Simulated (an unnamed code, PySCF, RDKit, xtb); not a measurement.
**Isomers of C5H10ClF, a sample narrowed down**

Which of a sample of isomers of C5H10ClF is the most stable in the gas at 298.15 K, and what are its properties? The sample is small against all isomers, and the most stable one of this formula need not be in it.

Plan: many cheap relaxations first (GFN2-xTB), then density-functional screening, relaxation at B3LYP-D3(BJ)/def2-SVP, vibrations (at GFN2-xTB) and a final energy. The numbers are computed, not measured.

## 1. Candidates

Isomers were taken from a list of plausible structures; this is a sample, not all of them. That gives 14 candidates.

```csv
label,SMILES,spin
c016,C[C@H](Cl)CCCF,singlet
c130,CCCC[C@H](F)Cl,singlet
c172,CC[C@@H](C)[C@H](F)Cl,singlet
c257,CCC[C@](C)(F)Cl,singlet
c468,CC(C)[C@H](F)CCl,singlet
c544,CC[C@@H](Cl)[C@H](C)F,singlet
c594,CC(C)(CF)CCl,singlet
c642,C[C@H](CCl)CCF,singlet
c702,C[C@@H](F)[C@@H](C)CCl,singlet
c736,CCC(F)(Cl)CC,singlet
c739,C[C@@H](Cl)[C@@H](C)CF,singlet
c840,FCCCCCCl,singlet
c956,C[C@H](F)CCCCl,singlet
c962,CC(C)C[C@H](F)Cl,singlet
```

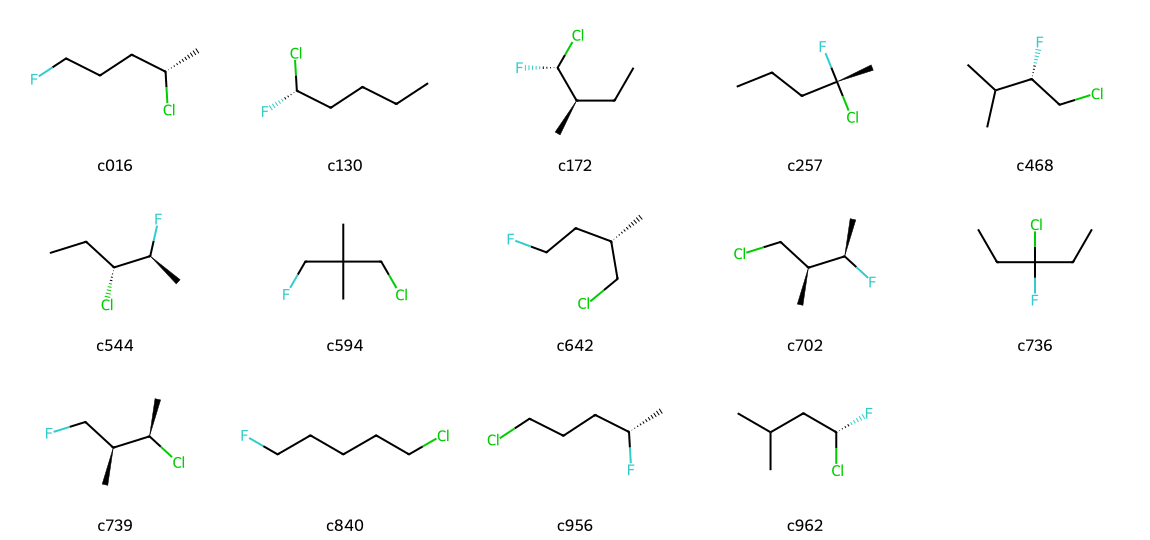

Structural formulas of the candidates.

Candidates are built by distance geometry, with a force field where one applies, in up to four conformers (letters a to d).

## 2. Search with GFN2-xTB

All 56 starts are relaxed the same way. One of them, c594a (taken from a list of plausible isomers, embedded by distance geometry and MMFF94), in full:

Contents of start.xyz:

```xyz
17
c594a
C     -0.736605     0.395467     1.344358
C     -0.112650    -0.506704     0.238378
C     -1.120477    -1.590113    -0.214789
C      0.188873     0.348618    -0.939824
C      1.246064    -1.168130     0.736094
Cl     1.034790    -2.179992     2.148877
F      0.791564    -0.408957    -1.930620
H     -1.633904     0.919251     0.957686
H     -1.062020    -0.211830     2.213757
H     -0.002336     1.131758     1.701589
H     -0.681046    -2.275759    -0.935642
H     -1.988740    -1.134901    -0.588330
H     -1.398729    -2.228267     0.666511
H      0.891230     1.154875    -0.717355
H     -0.703429     0.820750    -1.375152
H      1.620064    -1.787252    -0.053231
H      1.898297    -0.387551     0.930549
```

Started as:

```sh
$ xtb start.xyz --gfn 2 --opt
```

Log, cut to the lines that bear on the results:

```text
* xtb version 6.7.1
[...]
          :  # basis functions                  44          :
[...]
          :  # electrons                        44          :
[...]
          :  Hamiltonian                  GFN2-xTB          :
[...]
          :  net charge                          0          :
          :  unpaired electrons                  0          :
[...]
   *** convergence criteria satisfied after 12 iterations ***
[...]
   *** GEOMETRY OPTIMIZATION CONVERGED AFTER 9 ITERATIONS ***
[...]
   *** convergence criteria satisfied after 3 iterations ***
[...]
         ::                     SUMMARY                     ::
         :::::::::::::::::::::::::::::::::::::::::::::::::::::
         :: total energy             -25.099805770785 Eh    ::
         :: gradient norm              0.000520791480 Eh/a0 ::
         :: HOMO-LUMO gap              6.887348194578 eV    ::
         ::.................................................::
         :: SCC energy               -25.334514281147 Eh    ::
         :: -> isotropic ES            0.020609392288 Eh    ::
         :: -> anisotropic ES          0.001523865670 Eh    ::
         :: -> anisotropic XC          0.004742959942 Eh    ::
         :: -> dispersion             -0.011798084691 Eh    ::
         :: repulsion energy           0.234708510362 Eh    ::
         :: add. restraining           0.000000000000 Eh    ::
         :: total charge              -0.000000000000 e     ::
         :::::::::::::::::::::::::::::::::::::::::::::::::::::
[...]
        22        2.0000           -0.4119153             -11.2088 (HOMO)
        23                         -0.1588099              -4.3214 (LUMO)
[...]
          | TOTAL ENERGY              -25.099805770785 Eh   |
          | GRADIENT NORM               0.000520791480 Eh/α |
          | HOMO-LUMO GAP               6.887348194578 eV   |
           -------------------------------------------------
[...]
```

## 3. Distinct minima at GFN2-xTB

56 of the 56 relaxations converged. 56 distinct structures remain, the lowest 22 here:

| label | start | SMILES after | spin | energy (kcal/mol) |
| --- | --- | --- | --- | --- |
| c257a | drawn | CCC[C@](C)(F)Cl | singlet | 0.0 |
| c257b | drawn | CCC[C@](C)(F)Cl | singlet | 0.0 |
| c257c | drawn | CCC[C@](C)(F)Cl | singlet | 0.3 |
| c736b | drawn | CCC(F)(Cl)CC | singlet | 0.4 |
| c736a | drawn | CCC(F)(Cl)CC | singlet | 0.6 |
| c736c | drawn | CCC(F)(Cl)CC | singlet | 0.8 |
| c257d | drawn | CCC[C@](C)(F)Cl | singlet | 1.2 |
| c544a | drawn | CC[C@@H](Cl)[C@H](C)F | singlet | 1.3 |
| c544b | drawn | CC[C@@H](Cl)[C@H](C)F | singlet | 2.1 |
| c016a | drawn | C[C@H](Cl)CCCF | singlet | 2.2 |
| c736d | drawn | CCC(F)(Cl)CC | singlet | 2.2 |
| c594a | drawn | CC(C)(CF)CCl | singlet | 2.4 |
| c739a | drawn | C[C@@H](Cl)[C@@H](C)CF | singlet | 2.5 |
| c739b | drawn | C[C@@H](Cl)[C@@H](C)CF | singlet | 2.5 |
| c739c | drawn | C[C@@H](Cl)[C@@H](C)CF | singlet | 2.6 |
| c594b | drawn | CC(C)(CF)CCl | singlet | 2.6 |
| c956a | drawn | C[C@H](F)CCCCl | singlet | 2.8 |
| c016b | drawn | C[C@H](Cl)CCCF | singlet | 3.0 |
| c739d | drawn | C[C@@H](Cl)[C@@H](C)CF | singlet | 3.0 |
| c702a | drawn | C[C@@H](F)[C@@H](C)CCl | singlet | 3.2 |
| c544c | drawn | CC[C@@H](Cl)[C@H](C)F | singlet | 3.3 |
| c702b | drawn | C[C@@H](F)[C@@H](C)CCl | singlet | 3.3 |

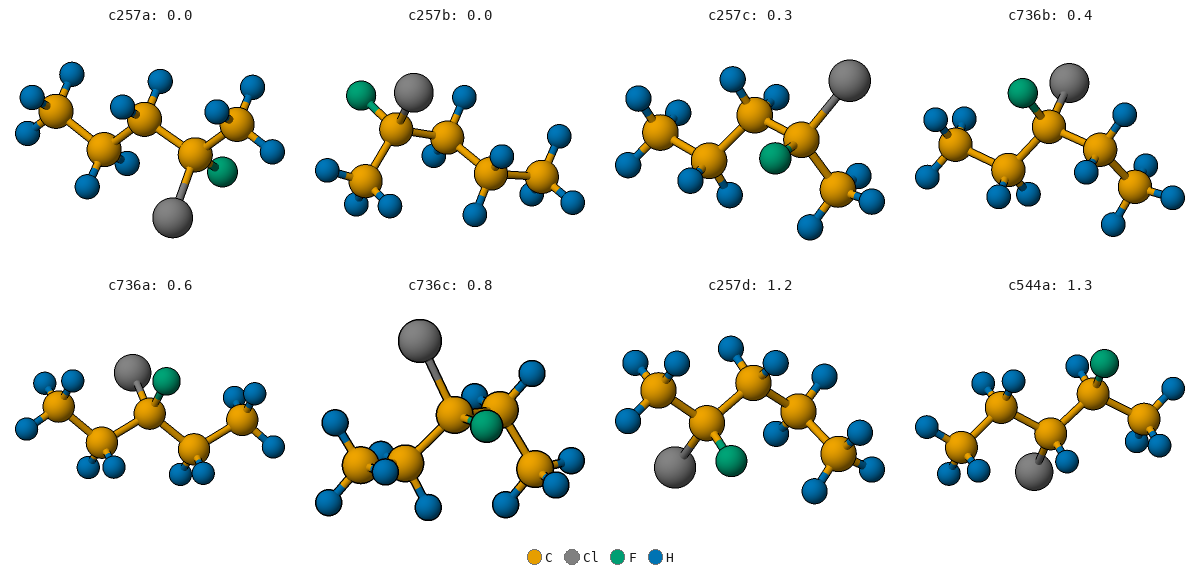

The 8 lowest minima that did not fall apart, with their GFN2-xTB energies in kcal/mol.

## 4. Screening with a density functional

A choice of the minima (the low ones first, few conformers of a pattern, up to a cap) and the lowest that fell apart get a single point at r2SCAN-D4/def2-SVP on the tight-binding geometry, and one at HF/STO-3G for comparison. The lowest singlets are also tried as triplets at the same geometry (label ending in t). Within 30 kcal/mol but not screened, among others: c257c, c736c, c257d, c736d, c739c, c739d, c544c, c016d, c016c, c544d and 30 more. The first, c257a:

Contents of input.yaml:

```yaml
crystal:
  periodic: [false, false, false]
  atoms:
    - {symbol: C, position_ang: [-1.183264, -0.654223, 2.562508]}
    - {symbol: C, position_ang: [-1.171307, -0.266820, 1.089822]}
    - {symbol: C, position_ang: [0.121184, -0.719315, 0.409851]}
    - {symbol: C, position_ang: [0.218066, -0.284957, -1.047038]}
    - {symbol: C, position_ang: [1.523127, -0.672595, -1.717294]}
    - {symbol: Cl, position_ang: [-1.147793, -0.982983, -1.990596]}
    - {symbol: F, position_ang: [0.075403, 1.077840, -1.123622]}
    - {symbol: H, position_ang: [-1.102809, -1.733140, 2.675605]}
    - {symbol: H, position_ang: [-0.351447, -0.190748, 3.088414]}
    - {symbol: H, position_ang: [-2.108322, -0.328146, 3.030436]}
    - {symbol: H, position_ang: [-2.024282, -0.723819, 0.585842]}
    - {symbol: H, position_ang: [-1.264412, 0.816242, 0.994280]}
    - {symbol: H, position_ang: [0.205140, -1.806099, 0.450864]}
    - {symbol: H, position_ang: [0.975589, -0.286282, 0.936434]}
    - {symbol: H, position_ang: [1.529711, -0.319661, -2.745739]}
    - {symbol: H, position_ang: [2.352069, -0.212440, -1.183286]}
    - {symbol: H, position_ang: [1.640561, -1.751793, -1.708797]}
basis:
  gaussian:
    orbitals: def2-SVP
hamiltonian:
  xc: r2scan
  dispersion: d4
scf:
  lower_state_search: "off"
```

Started as:

```sh
$ dft run input.yaml --threads 4 --pin off --max-ram 7830MiB --events-out events.jsonl --progress --plain --runs-dir runs
```

Log, cut to the lines that bear on the results:

```text
Warning: RAYON_NUM_THREADS=4 ignored (pool sized by the plan → 4); use --threads N
Functional definition: r2SCAN
  name "r2SCAN"
[...]
1713 factors; their error is unknown
[...]
mean field -20573.11694180 eV, -756.0481026516 hartree, gradient 5.1e-6 eV, S^2 0.000000; 0 other end points of the search recorded, 0 dependent functions left out
reference -20573.11695232 eV, -756.0481030381 hartree; 33, 33 occupied and 119, 119 virtual orbitals, 1713 factors
Total energy: -20573.21832545 eV, -756.0518284320 hartree
Checks for a lower state left out: stability, starts, cluster_reference, orbital_swaps, neighbouring_geometries, increment
```

It took 1.9 s on 4 threads of Arm Neoverse V2, shared host; peak memory 0.21 GiB.

Relative energies in kcal/mol, each column from its lowest structure that stays in one piece:

| label | SMILES | spin | GFN2-xTB | HF/STO-3G | r2SCAN-D4/def2-SVP |
| --- | --- | --- | --- | --- | --- |
| c736a | CCC(F)(Cl)CC | singlet | 0.6 | 0.3 | 0.0 |
| c736b | CCC(F)(Cl)CC | singlet | 0.4 | 1.0 | 0.4 |
| c257a | CCC[C@](C)(F)Cl | singlet | 0.0 | 0.0 | 0.9 |
| c257b | CCC[C@](C)(F)Cl | singlet | 0.0 | 0.9 | 1.3 |
| c544a | CC[C@@H](Cl)[C@H](C)F | singlet | 1.3 | 5.1 | 4.3 |
| c544b | CC[C@@H](Cl)[C@H](C)F | singlet | 2.1 | 6.0 | 4.4 |
| c956a | C[C@H](F)CCCCl | singlet | 2.8 | 4.9 | 6.1 |
| c702b | C[C@@H](F)[C@@H](C)CCl | singlet | 3.3 | 7.1 | 6.5 |
| c962a | CC(C)C[C@H](F)Cl | singlet | 3.7 | 4.9 | 6.5 |
| c702a | C[C@@H](F)[C@@H](C)CCl | singlet | 3.2 | 6.6 | 6.8 |
| c739b | C[C@@H](Cl)[C@@H](C)CF | singlet | 2.5 | 7.8 | 7.7 |
| c016a | C[C@H](Cl)CCCF | singlet | 2.2 | 6.1 | 7.9 |
| c594a | CC(C)(CF)CCl | singlet | 2.4 | 8.3 | 8.1 |
| c594b | CC(C)(CF)CCl | singlet | 2.6 | 8.4 | 8.3 |
| c016b | C[C@H](Cl)CCCF | singlet | 3.0 | 7.0 | 8.5 |
| c739a | C[C@@H](Cl)[C@@H](C)CF | singlet | 2.5 | 8.2 | 8.5 |
| c257at | CCC[C@](C)(F)Cl | triplet | – | – | 163.7 |
| c736at | CCC(F)(Cl)CC | triplet | – | – | 165.1 |

## 5. Third filter: density-functional geometries

6 candidates are relaxed at B3LYP-D3(BJ)/def2-SVP (chosen among the lowest in one piece, one conformer a pattern). The first, c736a:

Contents of input.yaml:

```yaml
crystal:
  periodic: [false, false, false]
  atoms:
    - {symbol: C, position_ang: [-1.134394, 1.199762, 1.807555]}
    - {symbol: C, position_ang: [-1.235860, 0.012149, 0.856510]}
    - {symbol: C, position_ang: [0.117304, -0.412370, 0.292664]}
    - {symbol: C, position_ang: [0.036546, -1.637263, -0.613571]}
    - {symbol: C, position_ang: [1.400149, -2.081608, -1.131894]}
    - {symbol: Cl, position_ang: [0.851574, 0.957848, -0.608954]}
    - {symbol: F, position_ang: [0.967181, -0.685612, 1.334731]}
    - {symbol: H, position_ang: [-2.111469, 1.422011, 2.228030]}
    - {symbol: H, position_ang: [-0.773591, 2.080482, 1.283147]}
    - {symbol: H, position_ang: [-0.448232, 0.972737, 2.620008]}
    - {symbol: H, position_ang: [-1.894819, 0.250871, 0.020932]}
    - {symbol: H, position_ang: [-1.649012, -0.847449, 1.390270]}
    - {symbol: H, position_ang: [-0.627947, -1.403769, -1.446152]}
    - {symbol: H, position_ang: [-0.410464, -2.443997, -0.027234]}
    - {symbol: H, position_ang: [1.837749, -1.314474, -1.764876]}
    - {symbol: H, position_ang: [2.074004, -2.272556, -0.300366]}
    - {symbol: H, position_ang: [1.295442, -2.994033, -1.712659]}
basis:
  gaussian: {orbitals: def2-SVP}
hamiltonian: {xc: {name: B3LYP}, dispersion: d3bj}
scf: {lower_state_search: off}
relax: {f_tol: 0.006}
```

Started as:

```sh
$ dft run input.yaml --threads 4 --pin off --max-ram 7830MiB --events-out events.jsonl --progress --plain --runs-dir runs
```

Log, cut to the lines that bear on the results:

```text
Warning: RAYON_NUM_THREADS=4 ignored (pool sized by the plan → 4); use --threads N
[...]
Functional definition: B3LYP
  name "B3LYP"
[...]
1702 factors; integrals over basis functions are off by at most 2.4e-4 eV
[...]
mean field -20578.84893461 eV, -756.2587495022 hartree, gradient 6.5e-6 eV, S^2 0.000000; 0 other end points of the search recorded, 0 dependent functions left out
[...]
Atom 13 at    -0.433461    -2.408896    -0.018851 Å, force     0.000298     0.000293     0.001078 eV/Å
Atom 14 at     1.888161    -1.360012    -1.762885 Å, force     0.000415    -0.001339    -0.000188 eV/Å
Atom 15 at     2.079675    -2.332081    -0.285104 Å, force    -0.001419    -0.000021     0.000394 eV/Å
Atom 16 at     1.283243    -3.037629    -1.715838 Å, force     0.000059     0.001487    -0.000291 eV/Å
Dipole moment:    -0.365101    -0.241060    -0.045640 e Å
Checks for a lower state left out: stability, starts, cluster_reference, orbital_swaps, neighbouring_geometries, increment
```

It took 14 s on 4 threads of Arm Neoverse V2, shared host; peak memory 0.42 GiB.

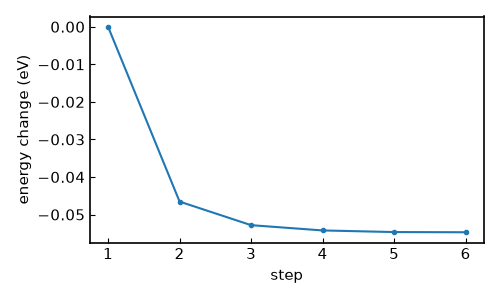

Energy along the run, all evaluated steps.

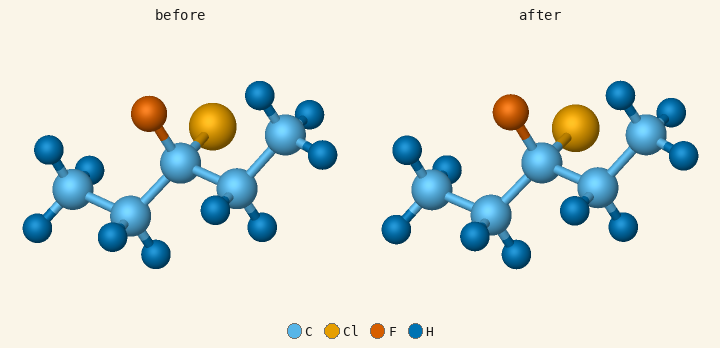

Before and after, at one scale.

After the run. Bond lengths: C1–C2 1.526 Å, C2–C3 1.524 Å, C3–C4 1.524 Å, C4–C5 1.526 Å, C3–Cl6 1.834 Å, C3–F7 1.375 Å, C1–H8 1.100 Å, C1–H9 1.099 Å, C1–H10 1.100 Å, C2–H11 1.101 Å, C2–H12 1.104 Å, C4–H13 1.101 Å, C4–H14 1.104 Å, C5–H15 1.099 Å, C5–H16 1.100 Å, C5–H17 1.100 Å. Some angles: C1–C2–C3 114.6°, C2–C3–C4 114.1°, C2–C3–Cl6 109.2°, C2–C3–F7 108.7°, C4–C3–Cl6 109.2°, C4–C3–F7 108.7°, Cl6–C3–F7 106.7°, C3–C4–C5 114.6°, C1–C2–H11 111.1°, C1–C2–H12 110.0°.

## 6. The relaxed candidates

| label | spin | r2SCAN-D4/def2-SVP (kcal/mol) | B3LYP-D3(BJ)/def2-SVP, relaxed (kcal/mol) | time |
| --- | --- | --- | --- | --- |
| c736a | singlet | 0.0 | 0.0 | 14 s |
| c257a | singlet | 0.9 | 0.9 | 17 s |
| c544a | singlet | 4.3 | 3.0 | 15 s |
| c956a | singlet | 6.1 | 4.7 | 17 s |
| c702b | singlet | 6.5 | 5.1 | 20 s |
| c962a | singlet | 6.5 | 5.5 | 18 s |

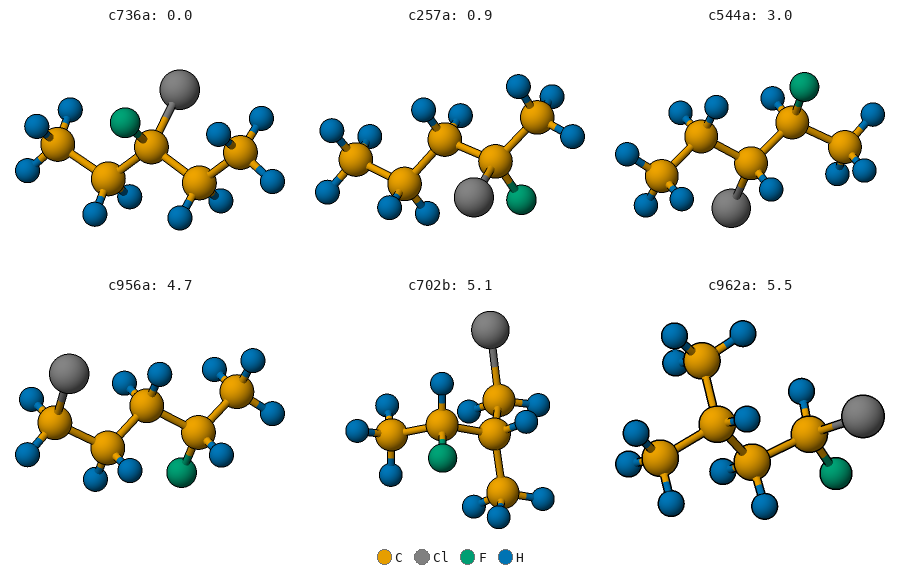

The relaxed structures, with energies at B3LYP-D3(BJ)/def2-SVP in kcal/mol.

## 7. Are they minima? Harmonic frequencies

The lowest few in one piece go on as finalists (c962a drops out). In this search the thermal terms come from GFN2-xTB at its own nearest minimum. The first, c736a:

Contents of start.xyz:

```xyz
17
c736a
C     -1.151137     1.195836     1.836675
C     -1.221510     0.029496     0.855784
C      0.121484    -0.388480     0.269656
C      0.053749    -1.622667    -0.621437
C      1.405866    -2.116212    -1.127048
Cl     0.822691     1.009329    -0.688148
F      0.995128    -0.636779     1.301448
H     -2.146163     1.405256     2.257131
H     -0.785951     2.106194     1.340053
H     -0.467832     0.964113     2.666662
H     -1.899214     0.256965     0.018340
H     -1.626629    -0.864430     1.361166
H     -0.623940    -1.397274    -1.459462
H     -0.433461    -2.408896    -0.018851
H      1.888161    -1.360012    -1.762885
H      2.079675    -2.332081    -0.285104
H      1.283243    -3.037629    -1.715838
```

Started as:

```sh
$ xtb start.xyz --gfn 2 --ohess tight
```

Log, cut to the lines that bear on the results:

```text
[...]
         ::                     SUMMARY                     ::
         :::::::::::::::::::::::::::::::::::::::::::::::::::::
         :: total energy             -25.102643665344 Eh    ::
         :: gradient norm              0.000109387428 Eh/a0 ::
         :: HOMO-LUMO gap              6.809573735148 eV    ::
         ::.................................................::
         :: SCC energy               -25.339780761739 Eh    ::
         :: -> isotropic ES            0.021764770514 Eh    ::
         :: -> anisotropic ES          0.001772687431 Eh    ::
         :: -> anisotropic XC          0.004668701187 Eh    ::
         :: -> dispersion             -0.011105188246 Eh    ::
         :: repulsion energy           0.237137096395 Eh    ::
         :: add. restraining           0.000000000000 Eh    ::
         :: total charge              -0.000000000000 e     ::
         :::::::::::::::::::::::::::::::::::::::::::::::::::::
[...]
          | TOTAL ENERGY              -25.102643665348 Eh   |
          | TOTAL ENTHALPY            -24.952041418635 Eh   |
          | TOTAL FREE ENERGY         -24.995426136847 Eh   |
          | GRADIENT NORM               0.000109388115 Eh/α |
[...]
```

## 8. Zero-point energy and free-energy terms

As xtb prints them, at 298.15 K, with its own treatment of low modes:

```
label                  SMILES     spin  lowest mode (cm⁻¹)  zero-point (kcal/mol)  G − E (kcal/mol)
c736a            CCC(F)(Cl)CC  singlet                  85                   88.3              67.3
c257a         CCC[C@](C)(F)Cl  singlet                  70                   88.3              67.0
c544a   CC[C@@H](Cl)[C@H](C)F  singlet                  62                   88.4              67.1
c956a          C[C@H](F)CCCCl  singlet                  46                   88.6              67.1
c702b  C[C@@H](F)[C@@H](C)CCl  singlet                  40                   88.5              67.4
```

## 9. Energies at the top level

Each finalist gets a single point at CCSD(T)/def2-SVP + MP2/def2-TZVPP - MP2/def2-SVP.

c736a, CCSD(T)/def2-SVP:

Contents of input.yaml:

```yaml
crystal:
  periodic: [false, false, false]
  atoms:
    - {symbol: C, position_ang: [-1.151137, 1.195836, 1.836675]}
    - {symbol: C, position_ang: [-1.221510, 0.029496, 0.855784]}
    - {symbol: C, position_ang: [0.121484, -0.388480, 0.269656]}
    - {symbol: C, position_ang: [0.053749, -1.622667, -0.621437]}
    - {symbol: C, position_ang: [1.405866, -2.116212, -1.127048]}
    - {symbol: Cl, position_ang: [0.822691, 1.009329, -0.688148]}
    - {symbol: F, position_ang: [0.995128, -0.636779, 1.301448]}
    - {symbol: H, position_ang: [-2.146163, 1.405256, 2.257131]}
    - {symbol: H, position_ang: [-0.785951, 2.106194, 1.340053]}
    - {symbol: H, position_ang: [-0.467832, 0.964113, 2.666662]}
    - {symbol: H, position_ang: [-1.899214, 0.256965, 0.018340]}
    - {symbol: H, position_ang: [-1.626629, -0.864430, 1.361166]}
    - {symbol: H, position_ang: [-0.623940, -1.397274, -1.459462]}
    - {symbol: H, position_ang: [-0.433461, -2.408896, -0.018851]}
    - {symbol: H, position_ang: [1.888161, -1.360012, -1.762885]}
    - {symbol: H, position_ang: [2.079675, -2.332081, -0.285104]}
    - {symbol: H, position_ang: [1.283243, -3.037629, -1.715838]}
basis:
  gaussian:
    orbitals: def2-SVP
total_charge: 0
correlation:
  method: ccsd_t
  frozen_orbitals: {C: 1, F: 1, H: 0, Cl: 5}
```

Started as:

```sh
$ dft run input.yaml --threads 4 --pin off --max-ram 7830MiB --events-out events.jsonl --progress --plain --runs-dir runs
```

Log, cut to the lines that bear on the results:

```text
Warning: RAYON_NUM_THREADS=4 ignored (pool sized by the plan → 4); use --threads N
Functional definition: HF
  name "HF"
[...]
1542 factors; integrals over basis functions are off by at most 1.2e-3 eV
[...]
mean field -20510.42797695 eV, -753.7443256854 hartree, gradient 7.1e-7 eV, S^2 0.000000; 0 other end points of the search recorded, 0 dependent functions left out
11 core orbitals not correlated: weight in the atoms' cores, before any rotation towards them, 1.000 or more for the frozen orbitals, at most 0.000 for the correlated occupied ones
reference -20510.42797695 eV, -753.7443256854 hartree; 22, 22 occupied and 119, 119 virtual orbitals, 1542 factors
second order -28.23577829 eV of doubles, -0.00000000 eV of singles
cycle   1  -29.47531392 eV  change    -1.2e0 eV  update   1.1e-1
[...]
cycle   8  -30.30578120 eV  change    1.6e-5 eV  update   4.4e-5
perturbative correction -0.84649206 eV, -0.0311080095 hartree
Total energy: -20541.58025021 eV, -754.8891506120 hartree
```

Wall time 37 s (4 threads of Arm Neoverse V2, shared host); peak memory 1.5 GiB.

(Continued in part 2 of 2.)
